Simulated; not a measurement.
# The potential across Cu(531)

A slab of Cu(531) between vacuum on both sides (PBE-D3(BJ), 14 × 14 k-points in the plane). The curve is the electrostatic potential energy of an electron, averaged over planes parallel to the surface; zero is the Fermi level.

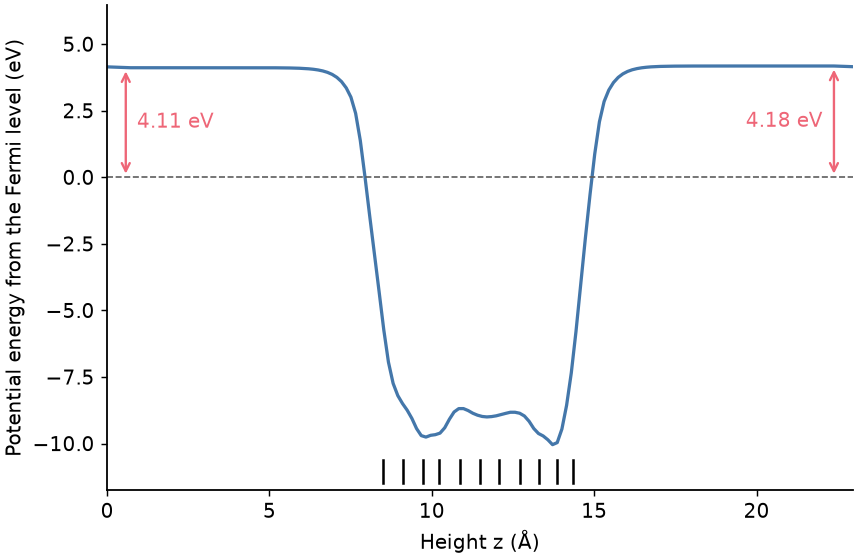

Away from the slab the potential is flat, and its height above the Fermi level is the work function: 4.18 eV on the upper face and 4.11 eV on the lower one. The difference of 0.07 eV is the step that the slab's dipole makes between its two sides. The ticks at the foot mark the 11 atomic layers, 5.9 Å from the first to the last. Near the lower face the layers keep the bulk's spacing, near the upper one they are relaxed. Near the atoms the curve depends on how their cores are smoothed; only its flat parts count here.

Values given without a source come from calculations.

The run (SCF and DOS, PBE-D3(BJ), Cu, 11 atoms, k-mesh 14×14×1, cutoff 420 eV) took 5.3 min on 4 threads of Arm Neoverse V2, shared host.
